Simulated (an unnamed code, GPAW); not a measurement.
# Ballistic transport through a Ti chain with an O atom bridging one bond, from relaxation to T(E), part 2 of 4

How well does a Ti chain with an O atom bridging one bond conduct once its atoms have relaxed, and how much do cheaper levels lose?

GPAW 26.7.0 and the unnamed code; unnamed-code plane waves; relaxation of the junction with the lead ends held (the session's first sound run).

So far. Step 2 (Relaxing the atoms): The relaxation lowered the energy of the cell by 3.14 eV.

## 3. Plane-wave reference (PBE)

A plane-wave run comes first: its basis does not favour the atoms, so it serves as the reference for the orbital bases.

This step: unnamed-code plane waves; Landauer transmission by layers, zero bias (unnamed code).

The input, input.yaml:

```yaml
crystal:
  lattice:
    - [9.0, 0.0, 0.0]
    - [0.0, 9.0, 0.0]
    - [0.0, 0.0, 37.0]
  atoms:
    - { symbol: Ti, position: [0.5, 0.5, 0.0310810811] }
    - { symbol: Ti, position: [0.5, 0.5, 0.0932432432] }
    - { symbol: Ti, position: [0.5, 0.5, 0.1554054054] }
    - { symbol: Ti, position: [0.5, 0.5, 0.2175675676] }
    - { symbol: Ti, position: [0.5, 0.5, 0.2797297297] }
    - { symbol: Ti, position: [0.5, 0.5, 0.3418918919] }
    - { symbol: Ti, position: [0.580050912, 0.5658992821, 0.3883299528] }
    - { symbol: Ti, position: [0.6153549702, 0.5936332793, 0.4847103123] }
    - { symbol: O, position: [0.6029663989, 0.5837160808, 0.5312480218] }
    - { symbol: Ti, position: [0.6201642323, 0.5961339502, 0.58452753] }
    - { symbol: Ti, position: [0.6611009884, 0.626314307, 0.6349399609] }
    - { symbol: Ti, position: [0.5, 0.5, 0.6581081081] }
    - { symbol: Ti, position: [0.5, 0.5, 0.7202702703] }
    - { symbol: Ti, position: [0.5, 0.5, 0.7824324324] }
    - { symbol: Ti, position: [0.5, 0.5, 0.8445945946] }
    - { symbol: Ti, position: [0.5, 0.5, 0.9067567568] }
    - { symbol: Ti, position: [0.5, 0.5, 0.9689189189] }
kpoints:
  mp_grid: { grid: [1, 1, 2] }
hamiltonian:
  xc: pbe
scf:
  occupations: { method: fermi_dirac, width: 0.1 }
output:
  transmission:
    leads: [[0, 1]]
    e_range: [-2, 2]
    de: 0.025
    kmesh: [1, 1]
    reduced_basis: true
  write_potential: true
  write_density: true
  volumetric_format: npy
  elf: true
```

Launch:

```console
$ dft run input.yaml --threads 4 --pin off --max-ram 8192MiB --backend cpu --events-out ev --progress --plain --runs-dir out
```

Numbers of over 12 decimals in the logs are rounded to 6 here.

The log of the run:

```text
[...]
Crystal: 17 atoms, lattice volume = 2997.000 Å³
Basis set: ecut = 420 eV, 58559 PW (Γ)
Bands: 119, of which v1, the nominal top of the filled ones, is band 99 counted from 1 (98 counted from 0)
Symmetry: 1 space group operations
[...]
k-points: 2
[...]
SCF iter   1: F=—  HF=-40509.836268 eV  |F-HF|=—  |Δ(HF+E_count)|=         —  Δρ=2.11e-2  dr2=1.17e2  ethr=1.77e-3  ⟨swp⟩=8.0  Hψ=2599  notcnv=0
[...]
SCF iter  13: F=-40508.416697 eV  HF=-40508.416697 eV  |F-HF|=3.79e-8  |Δ(HF+E_count)|=   1.21e-7  Δρ=1.47e-6  dr2=9.00e-8  ethr=5.05e-11  ⟨swp⟩=5.5  Hψ=671  notcnv=0
SCF 1 converged in 13 iterations: F = -40508.416697 eV  dr2 = 9.00e-8
[...]
transmission: 46 of 276 steps passed
transmission: 92 of 276 steps passed
[...]
transmission: 276 of 276 steps passed
WARN: The output density's exchange-correlation potential varies sharply where the density is thin. Do not read a vacuum level from v_tot or v_xc, or from such a field of the output density. On a cell that repeats whose density bears no net charge and no dipole along the vacuum's axis use v_es (v_loc + v_h of the components); under efield.dipole_correction with no amplitude use v_es + v_field, which holds any externa [...]
SCF converged after 13 iterations
Free energy (F): -40508.416697 eV
[...]
Internal energy: -40506.576717 eV  (E = F + TS)
E sigma→0 (E₀):  -40507.496707 eV
Entropy (-TS):   -1.839980 eV (-108.234 meV/atom)
Fermi energy:    -1.781742 eV
[...]
--- Band table (eV) ---
  k-point 0: bands = [... 95 lower, -1.8658, -1.7876, -1.7812, -1.7660, -1.7408, -1.7375, -1.6901, -1.6826, ... 36 higher]
  k-point 1: bands = [... 95 lower, -1.8182, -1.7839, -1.7724, -1.7664, -1.7464, -1.6931, -1.6840, -1.6752, ... 36 higher]
--- Transmission ---
  basis      : 717 plane waves across, 46 finite elements along
  points     : 1, standing for a mesh of 1 x 1
  filling    : by the input's occupations and mesh, since the crystals that have channels conduct as metals do. If one of these is a semiconductor, that mesh has misplaced its level
  energies   : 161 from -2.000000 to 2.000000 eV about the Fermi level, 0.025000 eV apart; the leads are filled to 0.000000 eV, and channels, transmission and decay are at 0.000000 eV
  crystal 0  : Ti1, at the sites [0, 1], period 2.3000 Å, over 27.60 Å; its Hamiltonian steps by up to 16.7 meV
    offset         : up to 0.0000 Å between an atom of the period and one for which it stands
    filled         : 27.4 meV under the level at which it is neutral
    channels       : 4.000000e0 a spin
    conductance    : 4.8596e14 S/m² at 300 K; may be off by some 0.1 % by where its bands' edges are placed, 8.7 % from the distance to neutral
  junction   : crystal 0 to crystal 0, 0.70 to 35.40 Å
    transmission   : 7.085963e-1 a spin
    error estimate : 1.020733e-3 a spin from the reduction of the transverse basis, at the most 1.610137e-3 at 1.050000 eV
    conductance    : 3.8170e13 S/m² at 300 K (3.8164e13 on every other energy)
    error estimate : 0.0 % from the energy spacing and 0.2 % from band edges of the leads and from resonances (wavevectors taken as independent; lower de), 0.3 % from the reduction of the transverse basis, 51.3 % from the steps of its leads' Hamiltonians or their offsets (lay more layers), 11.6 % from the distance to neutral
    resistance     : 2.4142e-2 Ω µm² beyond half of each lead's own
```

Elapsed: 7.9 min, on 4 threads of Intel Xeon 6975P-C (Granite Rapids), shared host; peak memory 4.5 GiB.

In the SCF lines HF is the Harris–Foulkes energy and dr2 the Hartree energy of the density residual, in eV; the loop may stop once dr2 is under the threshold and the program's other checks hold. Hψ counts applications of the Hamiltonian.

Numbers from this step:

| Property | Result |
| --- | --- |
| free energy | -40508.4167 eV |
| lead level | 0 eV from the Fermi level |
| transmission at the Fermi level (one spin) | 0.7086 |
| open channels of the lead at the Fermi level (one spin) | 4 |
| step of the potential along the lead | 16.7 meV |
| offset of the lead | 0 Å |
| filling of the lead less its bulk value, in size | 27.4 meV |
| conductance | 0.3990 G₀ |

One spin. Transmission, zone mean against energy, zero at the Fermi level:

| energy (eV) | transmission, zone mean |
| --- | --- |
| -2.0000 | 1.1e-4 |
| -1.7500 | 0.00342 |
| -1.5000 | 0.0130 |
| -1.2500 | 0.0585 |
| -1.0000 | 0.0490 |
| -0.7500 | 0.117 |
| -0.5000 | 0.110 |
| -0.2500 | 0.176 |
| 0.0000 | 0.709 |
| 0.1000 | 0.971 |
| 0.2500 | 0.677 |
| 0.5000 | 0.719 |
| 0.6500 | 1.69 |
| 0.7500 | 0.504 |
| 1.0000 | 0.139 |
| 1.2500 | 0.425 |
| 1.5000 | 0.609 |
| 1.6000 | 0.669 |
| 1.7500 | 0.291 |
| 2.0000 | 0.691 |

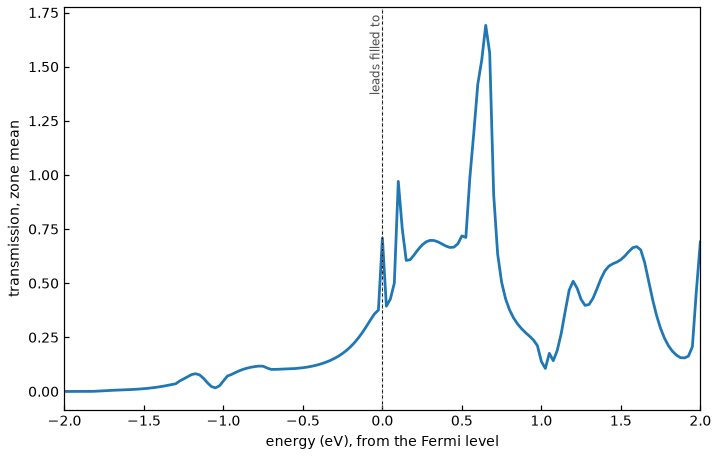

Transmission, zone mean against energy.

One spin. Table of open channels, zone mean by energy, zero at the Fermi level:

| energy (eV) | open channels, zone mean |
| --- | --- |
| -2.000 | 1 |
| -1.800 | 1 |
| -1.600 | 1 |
| -1.400 | 1 |
| -1.200 | 3 |
| -1.000 | 3 |
| -0.800 | 4 |
| -0.600 | 4 |
| -0.400 | 4 |
| -0.200 | 4 |
| 0.000 | 4 |
| 0.200 | 6 |
| 0.400 | 6 |
| 0.600 | 6 |
| 0.800 | 6 |
| 1.000 | 6 |
| 1.200 | 4 |
| 1.400 | 4 |
| 1.600 | 4 |
| 1.800 | 2 |
| 2.000 | 2 |

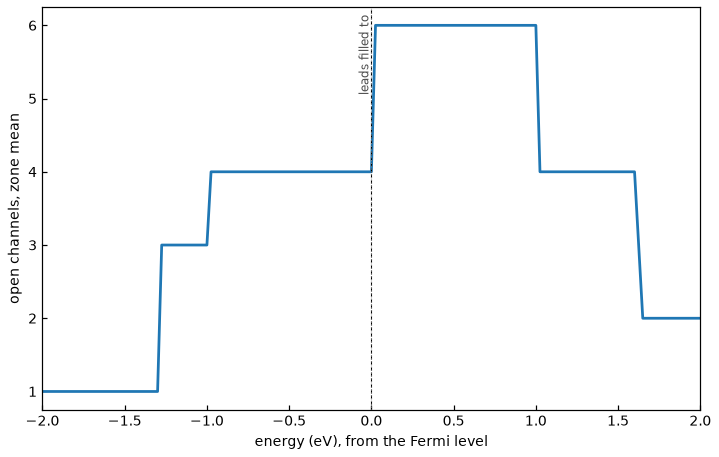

Open channels, zone mean, plotted against energy.

Crystal 0, spin -, k parallel (0, 0); distinct values, listed up to 1.5 1/Å. The Im kz of the slowest decaying states by energy, zero at the Fermi level:

| energy (eV) | decay 1 (Å⁻¹) | decay 2 (Å⁻¹) | decay 3 (Å⁻¹) | decay 4 (Å⁻¹) |
| --- | --- | --- | --- | --- |
| -2.000 | 0.428 | 0.429 | 0.485 | 0.914 |
| -1.500 | 0.235 | 0.237 | 0.340 | 0.805 |
| -1.000 | 0.066 | 0.670 | 0.681 | 0.868 |
| -0.500 | 0.482 | 0.494 | 0.780 | 0.780 |
| 0.000 | 7.8e-4 | 0.675 | 0.676 | 0.902 |
| 0.500 | 0.537 | 0.538 | 0.824 | 0.979 |
| 1.000 | 0.0983 | 0.130 | 0.738 | 0.901 |
| 1.500 | 0.316 | 0.316 | 0.640 | 0.817 |
| 2.000 | 0.333 | 0.333 | 0.373 | 0.375 |

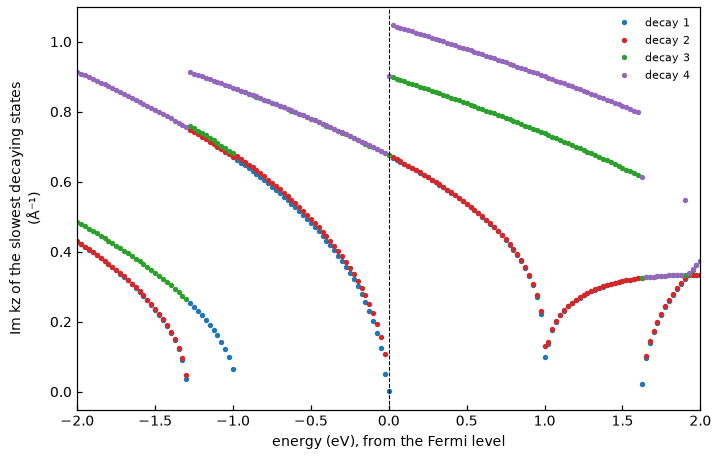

Im kz of the slowest decaying states against energy.

Crystal 0, spin -, k parallel (0, 0). Re kz of states that move upwards against energy, zero at the Fermi level:

| energy (eV) | channel 1 (Å⁻¹) | channel 2 (Å⁻¹) | channel 3 (Å⁻¹) | channel 4 (Å⁻¹) | channel 5 (Å⁻¹) | channel 6 (Å⁻¹) |
| --- | --- | --- | --- | --- | --- | --- |
| -2.000 | 0.288 | - | - | - | - | - |
| -1.500 | 0.414 | - | - | - | - | - |
| -1.000 | -1.08 | -1.08 | 0.523 | - | - | - |
| -0.500 | -0.881 | -0.880 | 0.313 | 0.626 | - | - |
| 0.000 | -0.724 | 0.0354 | 0.102 | 0.440 | - | - |
| 0.500 | -0.565 | -0.564 | 0.535 | 0.537 | 0.544 | 0.816 |
| 1.000 | -0.214 | -0.196 | 0.616 | 0.810 | 0.814 | 0.906 |
| 1.500 | 0.690 | 0.995 | 1.13 | 1.14 | - | - |
| 2.000 | 0.761 | 1.09 | - | - | - | - |

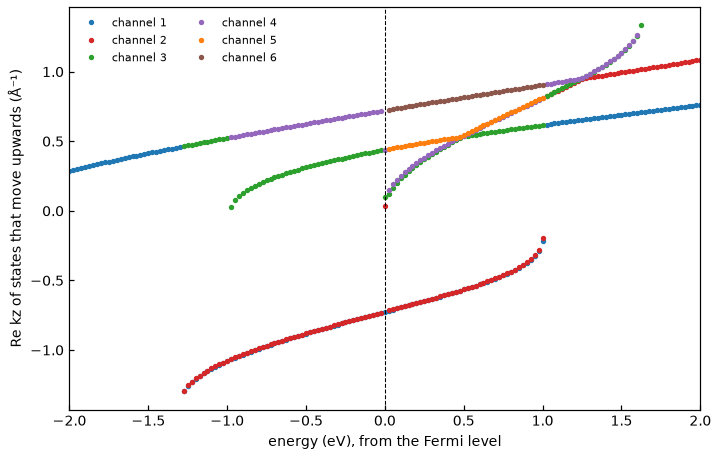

Re kz of states that move upwards, plotted against energy.

The electrostatic potential energy of an electron (with the applied field's), less the Fermi level, planar mean oscillates, so the rows of the table below give means over windows of 2.29 Å about each position, cut where the curve ends. Its first 14 maxima inside the range that stand out by 2 % of the span (Å: eV): 2.4: 3.06, 4.6: 3.07, 7.0: 3.07, 9.2: 3.10, 11.5: 3.09, 13.5: 2.44, 16.1: 3.47, 19.1: 3.12, 20.3: 3.23, 22.5: 2.72, 25.5: 3.03, 27.8: 3.06, 30.0: 3.06, 32.4: 3.07. Its first 14 minima: 1.2: 1.77, 3.4: 1.77, 5.8: 1.76, 8.0: 1.78, 10.4: 1.76, 12.7: 1.88, 14.4: 1.73, 17.9: 1.77, 19.7: 2.78, 21.6: 1.78, 24.0: 0.787, 26.6: 1.75, 29.0: 1.76, 31.2: 1.76.

Electrostatic potential energy of an electron (with the applied field's), less the Fermi level, planar mean against z; means over each step:

| z (Å) | electrostatic potential energy of an electron (with the applied field's), less the Fermi level, planar mean (eV) |
| --- | --- |
| 1.15 | 2.41 |
| 3.44 | 2.41 |
| 5.72 | 2.41 |
| 8.02 | 2.42 |
| 10.30 | 2.41 |
| 12.59 | 2.35 |
| 14.88 | 2.48 |
| 17.18 | 2.62 |
| 19.46 | 2.89 |
| 21.75 | 2.31 |
| 24.04 | 1.53 |
| 26.34 | 2.39 |
| 28.62 | 2.39 |
| 30.91 | 2.40 |
| 33.21 | 2.41 |
| 35.50 | 2.41 |

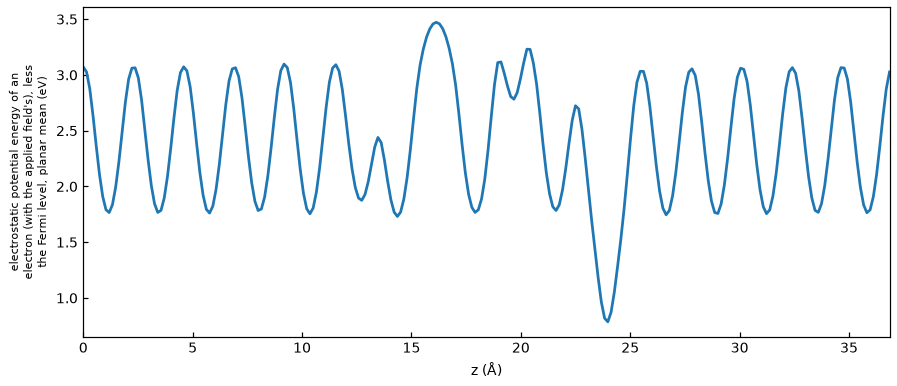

Electrostatic potential energy of an electron (with the applied field's), less the Fermi level, planar mean against z.

The valence density, planar mean oscillates, so the rows of the table below give means over windows of 2.22 Å about each position, cut where the curve ends. Its first 14 maxima inside the range that stand out by 2 % of the span (Å: e/Å³): 1.2: 0.132, 3.4: 0.131, 5.8: 0.132, 8.0: 0.131, 10.4: 0.132, 12.7: 0.136, 14.4: 0.137, 17.9: 0.139, 19.7: 0.0850, 21.6: 0.135, 23.7: 0.156, 26.6: 0.132, 29.0: 0.131, 31.2: 0.132. Its first 14 minima: 2.4: 0.0207, 4.6: 0.0206, 7.0: 0.0206, 9.2: 0.0208, 11.5: 0.0199, 13.5: 0.0375, 16.1: 0.00733, 18.8: 0.0236, 20.6: 0.0146, 22.5: 0.0348, 25.5: 0.0222, 27.8: 0.0207, 30.0: 0.0207, 32.4: 0.0205.

Table of valence density, planar mean by z; means over each step:

| z (Å) | valence density, planar mean (e/Å³) |
| --- | --- |
| 1.11 | 0.0660 |
| 3.33 | 0.0660 |
| 5.55 | 0.0659 |
| 7.77 | 0.0659 |
| 9.99 | 0.0656 |
| 12.21 | 0.0678 |
| 14.43 | 0.0679 |
| 16.65 | 0.0250 |
| 18.87 | 0.0715 |
| 21.09 | 0.0659 |
| 23.31 | 0.108 |
| 25.53 | 0.0649 |
| 27.75 | 0.0620 |
| 29.97 | 0.0623 |
| 32.19 | 0.0625 |
| 34.41 | 0.0630 |
| 36.63 | 0.0829 |

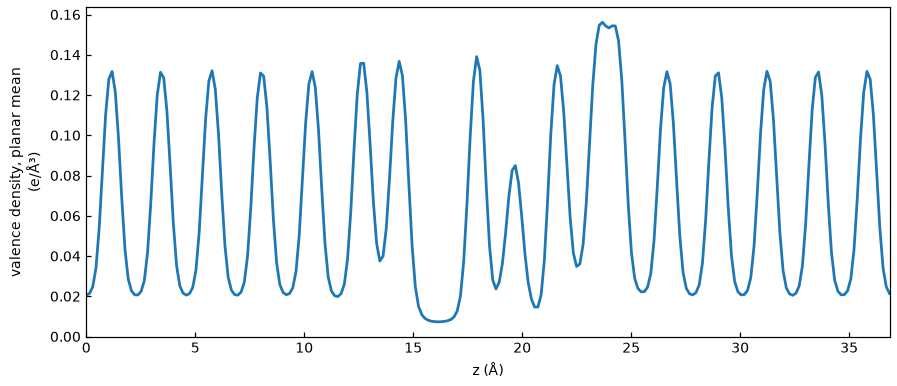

Valence density, planar mean, plotted against z.

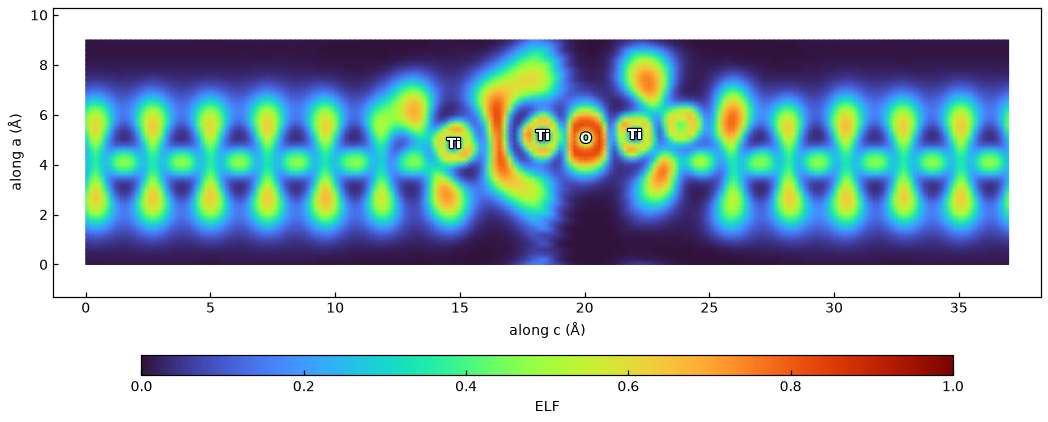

ELF in the ca plane at fractional y = 0.584, with atoms of Ti and O within 0.2 Å of it. It is the smooth field of the valence electrons, not physical close to the nuclei.

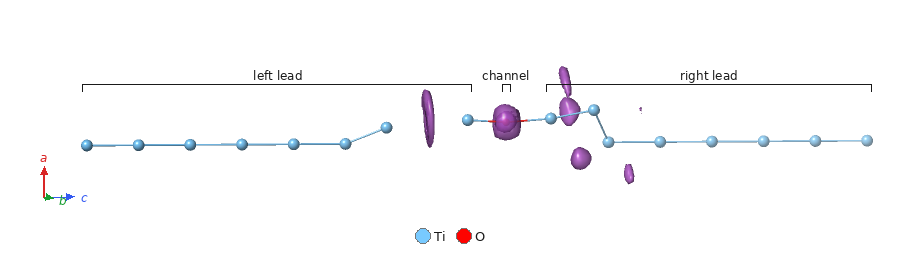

Surface of ELF = 0.78.

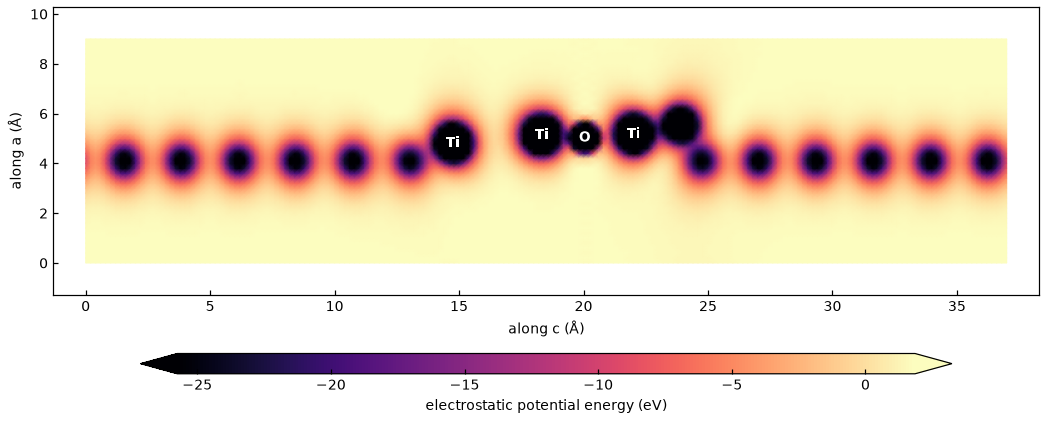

Electrostatic potential energy in the ca plane at fractional y = 0.584, with atoms of Ti and O within 0.2 Å of it. With pseudopotentials it is smooth inside the atoms' cores, unlike the true potential.

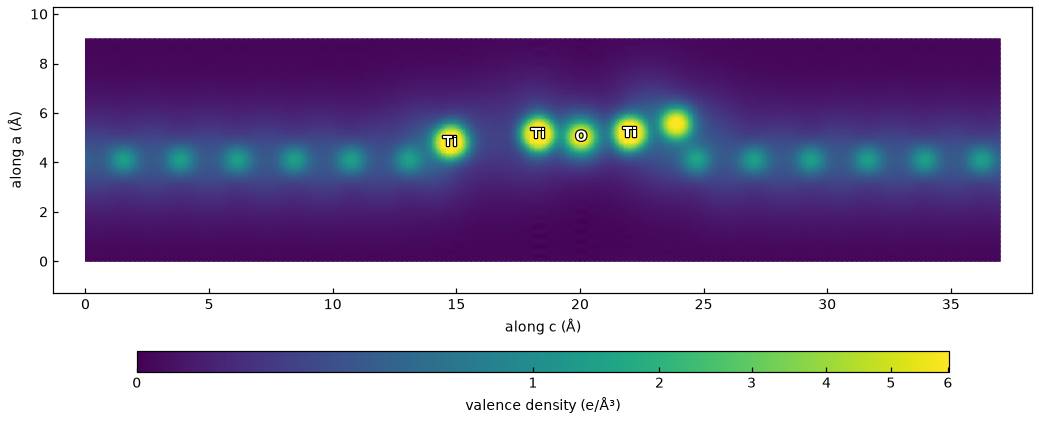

Valence density in the ca plane at fractional y = 0.584, with atoms of Ti and O within 0.2 Å of it. It is the smooth field of the valence electrons, not physical close to the nuclei. The colour scale is stretched toward low values.

The largest of the program's own error estimates on the conductance is 51 %. T at the Fermi level is 0.709 of 4 open channels a spin.

(Continued in part 3 of 4.)

[Logs are printed without paths, hosts, clocks, repeated set-up lines and the standing remarks that a program may print on its own settings, such as how far it seeks lower states.]

[Hosts, paths, dates, database ids (printed as entryN), source tags and the programs' standing remarks are cut or masked in the printed files.]
